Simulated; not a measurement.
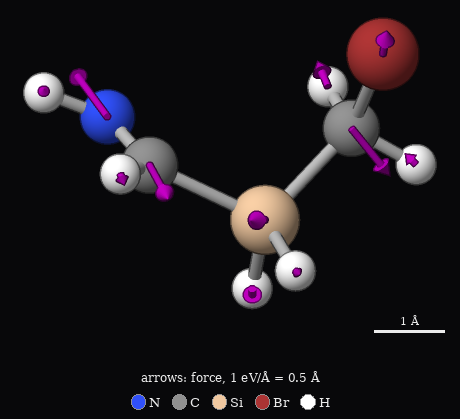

Starting geometry of C2H6BrNSi (coarse preliminary run) with the computed forces as purple arrows. A ball-and-stick model, seen face on.

The start comes from a force field.

Method: RKS PBE-D4/def2-SVP.

Input
```yaml
crystal:
  periodic: [false, false, false]
  atoms:
    - {symbol: N, position_ang: [0.250300, 1.956200, 0.851200]}
    - {symbol: C, position_ang: [0.290000, 0.764000, 1.204900]}
    - {symbol: Si, position_ang: [-0.646900, -0.576100, 0.254000]}
    - {symbol: C, position_ang: [-0.018600, -0.666400, -1.493600]}
    - {symbol: Br, position_ang: [1.759900, -1.294400, -1.629300]}
    - {symbol: H, position_ang: [0.761000, 2.613500, 1.461900]}
    - {symbol: H, position_ang: [0.929600, 0.465000, 2.076100]}
    - {symbol: H, position_ang: [-0.361000, -1.870800, 0.938900]}
    - {symbol: H, position_ang: [-2.081700, -0.336200, 0.377000]}
    - {symbol: H, position_ang: [-0.677500, -1.399500, -2.038000]}
    - {symbol: H, position_ang: [-0.139800, 0.287500, -1.982500]}
basis:
  gaussian: {orbitals: def2-SVP}
hamiltonian: {xc: pbe, dispersion: d4}
relax: {f_tol: 0.03, max_steps: 200}
```

Run as
```bash
dft run in.yaml --threads 4 --pin off --events-out ev --progress --plain --max-ram 10444MiB
```

Is this structure relaxed? If not, where do the atoms go?

Answer. It isn't relaxed: the largest force vector, on N1, is 3.23 eV/Å. The final displacements have little in common with the starting forces (cosine between the two patterns 0.02). H7 moves most after the best rigid fit: 0.59 Å. By element the largest moves are H 0.59 Å, N 0.45 Å, Si 0.16 Å, Br 0.16 Å, C 0.11 Å. Among the contacts that change: C4–Br5 1.891 → 1.966 Å, Si3–H9 1.460 → 1.510 Å, N1–C2 1.244 → 1.285 Å, Si3–C4 1.859 → 1.894 Å. Among the angles between lasting bonds that change: Si3–C4–H10 106.8° → 114.2°, C4–Si3–H9 114.8° → 109.7°, Br5–C4–H11 111.5° → 106.4°. Among other motions, groups turn about C2–Si3 by about 30°. The energy falls by 26.2 kJ/mol in 15 accepted moves (16 points after the start). Largest force component: 2.8 eV/Å at the start, 0.018 eV/Å at the end. The line search rejected the trial step at point 11 of the run, counted from 0.

Cost: the run behind this (11 atoms in its input) took 28 s (wall time) on 4 threads of Arm Neoverse V1. The host was shared, and the program was a development build.
